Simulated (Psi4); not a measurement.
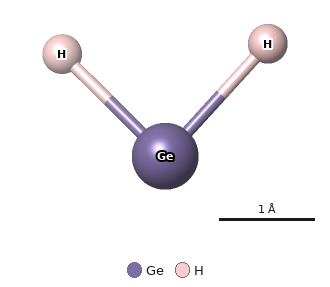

**Figure 1.** The input geometry (ball-and-stick view, seen at a tilt). Sticks mark near contacts.

## Single-point calculation, with input and output: GeH₂

System: GeH₂, SMILES [H][Ge][H].
Method: CCSD(T)/aug-cc-pVTZ, RHF (Psi4 1.11).

The geometry comes from this level: GFN2-xTB.

**The input (calc.py)**
```python
import psi4

psi4.set_memory('1600 MB')
psi4.set_num_threads(1)
psi4.set_output_file('run.log', False)

with open('geh2.xyz') as f:
    atoms = ''.join(f.readlines()[2:])
m = psi4.geometry('0 1\n' + atoms + 'symmetry c1\nno_reorient\nno_com')

psi4.set_options({
    'basis': 'aug-cc-pVTZ',
    'puream': True,
    'e_convergence': 1e-09,
    'd_convergence': 1e-08,
    'scf_type': 'pk',
    'num_frozen_docc': 9,
})

result = psi4.energy('ccsd(t)')
print(f'total energy {result:.8f} hartree = {result * 27.211386:.5f} eV')
```

**File geh2.xyz**
```
3
GeH2
Ge     0.004590    -0.009050    -0.781020
H      1.098840    -0.017820     0.398440
H     -1.103430     0.026870     0.382580
```

Run on 1 thread of Intel Xeon (Granite Rapids), 128 GiB of memory available, shared host.

Launch command:
```bash
python calc.py
```

**Output**
```
:17:45:43,74 INFO     [psi4.driver.task_planner:259] PLANNING Atomic:  keywords={'D_CONVERGENCE': 1e-08, 'E_CONVERGENCE': 1e-09, 'NUM_FROZEN_DOCC': 9, 'PUREAM': 1, 'SCF_TYPE': 'PK', 'function_kwargs': {}}
:17:45:43,77 INFO     [psi4.driver.driver:531] Compute energy(): method=ccsd(t), basis=aug-cc-pvtz, molecule=default, nre=21.301569509305622

    h
    h
    h

    -----------------------------------------------------------------------

    Memory:     1.5 GiB
    Threads:    1
                ecpint, einsums, f̶o̶r̶t̶e̶, gauxc, gcp, g̶d̶m̶a̶, geometric, g̶p̶u̶_̶d̶f̶c̶c̶,
                i̶n̶t̶e̶g̶r̶a̶t̶o̶r̶x̶x̶, i̶p̶i̶, libefp, m̶d̶i̶, m̶p̶2̶d̶, m̶r̶c̶c̶, ooo,
                o̶p̶e̶n̶f̶e̶r̶m̶i̶o̶n̶p̶s̶i̶4̶, pcmsolver, p̶s̶i̶4̶f̶o̶c̶k̶c̶i̶, p̶s̶i̶x̶a̶s̶,
                p̶y̶e̶i̶n̶s̶u̶m̶s̶, r̶e̶s̶p̶, s̶i̶m̶i̶n̶t̶, s̶n̶s̶m̶p̶2̶,
                v̶2̶r̶d̶m̶_̶c̶a̶s̶s̶c̶f̶

   => Loading Basis Set <=

    Name: AUG-CC-PVTZ
    Role: ORBITAL
    Keyword: BASIS

         ---------------------------------------------------------
                                   SCF
                              RHF Reference
                        1 Threads,   1525 MiB Core
         ---------------------------------------------------------

  ==> Geometry <==

    Molecular point group: c1
    Full point group: C1

    Geometry (in Angstrom), charge = 0, multiplicity = 1:

       Center              X                  Y                   Z               Mass
    ------------   -----------------  -----------------  -----------------  -----------------
         GE           0.004590000000    -0.009050000000    -0.781020000000    73.921177761000
         H            1.098840000000    -0.017820000000     0.398440000000     1.007825032230
         H           -1.103430000000     0.026870000000     0.382580000000     1.007825032230

  Running in c1 symmetry.

  Rotational constants: A =      6.89445  B =      0.37126  C =      0.35229 [cm^-1]
  Rotational constants: A = 206690.32864  B =  11130.12864  C =  10561.40445 [MHz]
  Nuclear repulsion =   21.301569509305622

  Charge       = 0
  Multiplicity = 1
  Electrons    = 34
  Nalpha       = 17
  Nbeta        = 17

  ==> Algorithm <==

  SCF Algorithm Type is PK.
  DIIS enabled.
  MOM disabled.
  Fractional occupation disabled.
  Guess Type is SAD.
  Energy threshold   = 1.00e-09
  Density threshold  = 1.00e-08
  Integral threshold = 1.00e-12

  ==> Primary Basis <==

  Basis Set: AUG-CC-PVTZ
    Blend: AUG-CC-PVTZ
    Number of shells: 37
    Number of basis functions: 105
    Number of Cartesian functions: 119
    Spherical Harmonics?: true
    Max angular momentum: 3

  ==> Integral Setup <==

  Using in-core PK algorithm.
   Calculation information:
      Number of atoms:                   3
      Number of AO shells:              37
      Number of primitives:            145
      Number of atomic orbitals:       119
      Number of basis functions:       105

      Integral cutoff                 1.00e-12
      Number of threads:                 1

  Performing in-core PK
  Using 30974790 doubles for integral storage.
  We computed 247456 shell quartets total.
  Whereas there are 247456 unique shell quartets.

  ==> DiskJK: Disk-Based J/K Matrices <==

    J tasked:                  Yes
    K tasked:                  Yes
    wK tasked:                  No
    Memory [MiB]:             1144
    Schwarz Cutoff:          1E-12

  Minimum eigenvalue in the overlap matrix is 6.3768804175E-04.
  Reciprocal condition number of the overlap matrix is 9.8577388241E-05.
    Using symmetric orthogonalization.

  ==> Pre-Iterations <==

  SCF Guess: Superposition of Atomic Densities via on-the-fly atomic UHF (no occupation information).

   -------------------------
    Irrep   Nso     Nmo
   -------------------------
     A        105     105
   -------------------------
    Total     105     105
   -------------------------

  ==> Iterations <==

                        Total Energy        Delta E     RMS |[F,P]|

   @RHF iter SAD: -2072.08858367609309   -2.07209e+03   0.00000e+00
   @RHF iter   1: -2075.57028489671893   -3.48170e+00   1.83841e-02 DIIS/ADIIS
   @RHF iter   2: -2076.18770439479658   -6.17419e-01   1.30895e-02 DIIS/ADIIS
   @RHF iter   3: -2076.51204010035644   -3.24336e-01   8.11574e-04 DIIS/ADIIS
   @RHF iter   4: -2076.51444434824498   -2.40425e-03   1.33899e-04 DIIS/ADIIS
   @RHF iter   5: -2076.51462451178350   -1.80164e-04   2.49491e-05 DIIS
   @RHF iter   6: -2076.51464081006588   -1.62983e-05   6.08292e-06 DIIS
   @RHF iter   7: -2076.51464154375799   -7.33692e-07   6.00722e-07 DIIS
   @RHF iter   8: -2076.51464155060057   -6.84258e-09   8.74079e-08 DIIS
   @RHF iter   9: -2076.51464155073791   -1.37334e-10   9.96801e-09 DIIS
  Energy and wave function converged.

  ==> Post-Iterations <==

    Orbital Energies [Eh]
    ---------------------

    Doubly Occupied:

       1A   -405.241723     2A    -52.147600     3A    -46.235263
       4A    -46.233253     5A    -46.232723     6A     -7.189579
       7A     -5.167183     8A     -5.159804     9A     -5.157301
      10A     -1.642903    11A     -1.639614    12A     -1.636415
      13A     -1.630151    14A     -1.626546    15A     -0.671727
      16A     -0.427771    17A     -0.344010

    Virtual:

      18A     -0.005833    19A      0.033132    20A      0.050537
      21A      0.055675    22A      0.072638    23A      0.072813
      24A      0.110450    25A      0.141562    26A      0.143336
      27A      0.145346    28A      0.145459    29A      0.151568
      30A      0.236910    31A      0.242643    32A      0.264792
      33A      0.271719    34A      0.312421    35A      0.319374
      36A      0.323647    37A      0.368527    38A      0.382356
      39A      0.420796    40A      0.446784    41A      0.481264
      42A      0.486044    43A      0.491559    44A      0.504280
      45A      0.516025    46A      0.575291    47A      0.584475
      48A      0.610171    49A      0.620759    50A      0.632986
      51A      0.642839    52A      0.654461    53A      0.657394
      54A      0.800029    55A      0.879593    56A      0.970133
      57A      0.974852    58A      1.006389    59A      1.017456
      60A      1.081115    61A      1.087595    62A      1.130990
      63A      1.133031    64A      1.169767    65A      1.175836
      66A      1.291404    67A      1.294604    68A      1.351547
      69A      1.377882    70A      1.430425    71A      1.453520
      72A      1.455504    73A      1.485201    74A      1.486642
      75A      1.507872    76A      1.524969    77A      1.577923
      78A      1.656679    79A      1.733354    80A      1.780811
      81A      1.806920    82A      1.911225    83A      1.956324
      84A      2.236790    85A      2.272628    86A      2.372998
      87A      2.930927    88A      3.309219    89A      3.791219
      90A      3.948483    91A      3.967352    92A      3.996551
      93A      4.006170    94A      4.065778    95A      4.129975
      96A      4.152354    97A      4.298050    98A      4.365224
      99A      4.368840   100A      4.373803   101A      4.417380
     102A      4.453623   103A      4.551099   104A      5.017061
     105A      5.442687

    Final Occupation by Irrep:
              A
    DOCC [    17 ]
    NA   [    17 ]
    NB   [    17 ]

  @RHF Final Energy: -2076.51464155073791

   => Energetics <=

    Nuclear Repulsion Energy =             21.3015695093056223
    One-Electron Energy =               -2938.8652890233324797
    Two-Electron Energy =                 841.0490779632890508
    Total Energy =                      -2076.5146415507379061

Computation Completed

Properties will be evaluated at   0.000000,   0.000000,   0.000000 [a0]

Properties computed using the SCF density matrix

 Multipole Moments:

 ------------------------------------------------------------------------------------
     Multipole            Electronic (a.u.)      Nuclear  (a.u.)        Total (a.u.)
 ------------------------------------------------------------------------------------

 L = 1.  Multiply by 2.5417464519 to convert [e a0] to [Debye]
 Dipole X            :         -0.2700151            0.2688891           -0.0011260
 Dipole Y            :          0.5292855           -0.5301627           -0.0008772
 Dipole Z            :         45.6748398          -45.7533309           -0.0784910
 Magnitude           :                                                    0.0785040

 ------------------------------------------------------------------------------------

	total time  =         10 seconds =       0.17 minutes
 MINTS: Wrapper to libmints.

   Calculation information:
      Number of threads:                 1
      Number of atoms:                   3
      Number of AO shells:              37
      Number of SO shells:              37
      Number of primitives:            145
      Number of atomic orbitals:       119
      Number of basis functions:       105

      Number of irreps:                  1
      Integral cutoff                 1.00e-12
      Number of functions per irrep: [ 105 ]

 OEINTS: Overlap, kinetic, potential, dipole, and quadrupole integrals
         stored in file 35.

      Computing two-electron integrals...done
      Computed 14009580 non-zero two-electron integrals.
        Stored in file 33.

	Wfn Parameters:
	--------------------
	Wavefunction         = CCSD_T
	Number of irreps     = 1
	Number of MOs        = 105
	Number of active MOs = 96
	AO-Basis             = NONE
	Semicanonical        = false
	Reference            = RHF
	Print Level          = 1

	IRREP	# MOs	# FZDC	# DOCC	# SOCC	# VIRT	# FZVR
	-----	-----	------	------	------	------	------
	 A	   105	    9	    8	    0	    88	    0
	Transforming integrals...
	IWL integrals will be deleted.
	(OO|OO)...
	Presorting SO-basis two-electron integrals.
	Sorting File: SO Ints (nn|nn) nbuckets = 1
	Constructing frozen core operators
	Starting first half-transformation.
	Sorting half-transformed integrals.
	First half integral transformation complete.
	Starting second half-transformation.
	Two-electron integral transformation complete.
	(OO|OV)...
	Starting second half-transformation.
	Two-electron integral transformation complete.
	(OO|VV)...
	Starting second half-transformation.
	Two-electron integral transformation complete.
	(OV|OO)...
	Starting first half-transformation.
	Sorting half-transformed integrals.
	First half integral transformation complete.
	Starting second half-transformation.
	Two-electron integral transformation complete.
	(OV|OV)...
	Starting second half-transformation.
	Two-electron integral transformation complete.
	(OV|VV)...
	Starting second half-transformation.
	Two-electron integral transformation complete.
	(VV|OO)...
	Starting first half-transformation.
	Sorting half-transformed integrals.
	First half integral transformation complete.
	Starting second half-transformation.
	Two-electron integral transformation complete.
	(VV|OV)...
	Starting second half-transformation.
	Two-electron integral transformation complete.
	(VV|VV)...
	Starting second half-transformation.
	Two-electron integral transformation complete.
	Frozen core energy     =  -1992.31795748156833

	Size of irrep 0 of <ab|cd> integrals:     59.970 (MW) /    479.756 (MB)
	Total:                                    59.970 (MW) /    479.756 (MB)

	Size of irrep 0 of <ia|bc> integrals:      5.452 (MW) /     43.614 (MB)
	Total:                                     5.452 (MW) /     43.614 (MB)

	Size of irrep 0 of tijab amplitudes:       0.496 (MW) /      3.965 (MB)
	Total:                                     0.496 (MW) /      3.965 (MB)

	Nuclear Rep. energy          =     21.30156950930562
	SCF energy                   =  -2076.51464155073791
	One-electron energy          =   -191.75823629131088
	Two-electron energy          =     86.25998271282197
	Reference energy             =  -2076.51464155075155

	total time  =          6 seconds =       0.10 minutes
            **************************
            *                        *
            *        CCENERGY        *
            *                        *
            **************************

    Nuclear Rep. energy (wfn)     =   21.301569509305622
    SCF energy          (wfn)     = -2076.514641550737906
    Reference energy    (file100) = -2076.514641550751548

    Input parameters:
    -----------------
    Wave function   =     CCSD_T
    Reference wfn   =     RHF
    Brueckner       =     No
    Memory (Mbytes) =     1600.0
    Maxiter         =     50
    R_Convergence   =     1.0e-07
    E_Convergence   =     1.0e-09
    Restart         =     Yes
    DIIS            =     Yes
    AO Basis        =     NONE
    ABCD            =     NEW
    Cache Level     =     2
    Cache Type      =     LOW
    Print Level     =     1
    Num. of threads =     1
    # Amps to Print =     10
    Print MP2 Amps? =     No
    Analyze T2 Amps =     No
    Print Pair Ener =     No
    Local CC        =     No
    SCS-MP2         =     False
    SCSN-MP2        =     False
    SCS-CCSD        =     False

MP2 correlation energy -0.1858968061961014
                Solving CC Amplitude Equations
                ------------------------------
  Iter             Energy              RMS        T1Diag      D1Diag    New D1Diag    D2Diag
  ----     ---------------------    ---------   ----------  ----------  ----------   --------
     0        -0.185896806196101    0.000e+00    0.000000    0.000000    0.000000    0.144653
     1        -0.196345463525736    6.111e-02    0.008025    0.016754    0.016754    0.174859
     2        -0.206877933931962    2.434e-02    0.009805    0.024179    0.024179    0.192521
     3        -0.207285946544079    9.499e-03    0.011324    0.027946    0.027946    0.200035
     4        -0.207388092231179    3.393e-03    0.011725    0.029352    0.029352    0.203102
     5        -0.207399421522950    8.786e-04    0.011785    0.029537    0.029537    0.203669
     6        -0.207385457218575    3.021e-04    0.011789    0.029554    0.029554    0.203764
     7        -0.207388543167351    1.048e-04    0.011784    0.029549    0.029549    0.203794
     8        -0.207389021252597    3.179e-05    0.011782    0.029545    0.029545    0.203806
     9        -0.207388473984485    1.093e-05    0.011781    0.029542    0.029542    0.203808
    10        -0.207388523015806    4.287e-06    0.011780    0.029540    0.029540    0.203809
    11        -0.207388500871141    1.337e-06    0.011780    0.029540    0.029540    0.203809
    12        -0.207388563934593    4.149e-07    0.011780    0.029540    0.029540    0.203809
    13        -0.207388568923590    1.364e-07    0.011780    0.029540    0.029540    0.203809
    14        -0.207388572085996    4.654e-08    0.011780    0.029540    0.029540    0.203809
    15        -0.207388571765954    1.915e-08    0.011780    0.029540    0.029540    0.203809
    16        -0.207388571688924    7.428e-09    0.011780    0.029540    0.029540    0.203809

    Iterations converged.

    Largest TIA Amplitudes:
              6   7         0.0191621336
              5  11         0.0155942330
              5  15         0.0109447997
              7  11        -0.0102347795
              6  22        -0.0081044549
              7  16        -0.0078948637
              6   4        -0.0078397544
              6  14        -0.0077000719
              7  12         0.0073923954
              7   8         0.0073113447

    Largest TIjAb Amplitudes:
      7   7   0   0        -0.0656500056
      7   7   7   7        -0.0467417701
      7   7   0   5        -0.0336812104
      7   7   5   0        -0.0336812104
      5   5   0   0        -0.0328242730
      6   6   7   7        -0.0320321376
      5   7   0   0         0.0274329188
      7   5   0   0         0.0274329188
      7   7   7  22         0.0260252409
      7   7  22   7         0.0260252409

    SCF energy       (wfn)                    = -2076.514641550737906
    Reference energy (file100)                = -2076.514641550751548

    Opposite-spin MP2 correlation energy      =   -0.143848449359387
    Same-spin MP2 correlation energy          =   -0.042048356836714
    Singles MP2 correlation energy            =   -0.000000000000000
    MP2 correlation energy                    =   -0.185896806196101
      * MP2 total energy                      = -2076.700538356947618

    Opposite-spin CCSD correlation energy     =   -0.166127352414363
    Same-spin CCSD correlation energy         =   -0.041261219274560
    Singles CCSD correlation energy           =    0.000000000000000
    CCSD correlation energy                   =   -0.207388571688924
      * CCSD total energy                     = -2076.722030122440628

            **************************
            *                        *
            *        CCTRIPLES       *
            *                        *
            **************************

    Wave function   =    CCSD_T
    Reference wfn   =      RHF

    Nuclear Rep. energy (wfn)                =   21.301569509305622
    SCF energy          (wfn)                = -2076.514641550737906
    Reference energy    (file100)            = -2076.514641550751548
    CCSD energy         (file100)            =   -0.207388571688924
    Total CCSD energy   (file100)            = -2076.722030122440628

    Number of ijk index combinations:              120
    Approx. words needed per explicit thread:         2725888
    Number of threads for explicit ijk threading:    1

    MKL num_threads set to 1 for explicit threading.

    (T) energy                                =   -0.008052085862797
      * CCSD(T) total energy                  = -2076.730082208303429
```

**Standard output**
```
total energy -2076.73008221 hartree = -56510.70388 eV
```

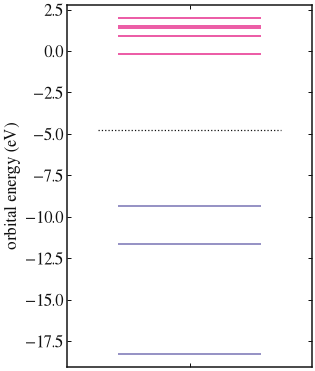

**Figure 2.** Orbital energies near the frontier (SCF reference); the dotted line parts filled from empty levels, and levels within 0.02 eV of each other stand side by side. Highest filled −9.36 eV, lowest empty −0.16 eV, 9.20 eV apart.

**Summary**

| quantity | value |
| --- | --- |
| outcome | converged |
| total energy | −2076.730082 hartree |
| SCF energy | −2076.514642 hartree |
| MP2 energy | −2076.700538 hartree |
| CCSD energy | −2076.722030 hartree |
| correlation energy | −0.215441 hartree |
| (T) correction | −0.008052 hartree |
| basis functions | 105 |
| T1 diagnostic | 0.012 |
| HOMO of the SCF reference | −9.36 eV |
| LUMO of the SCF reference | −0.16 eV |
| wall time | 40 s |
| peak memory | 1.2 GiB |
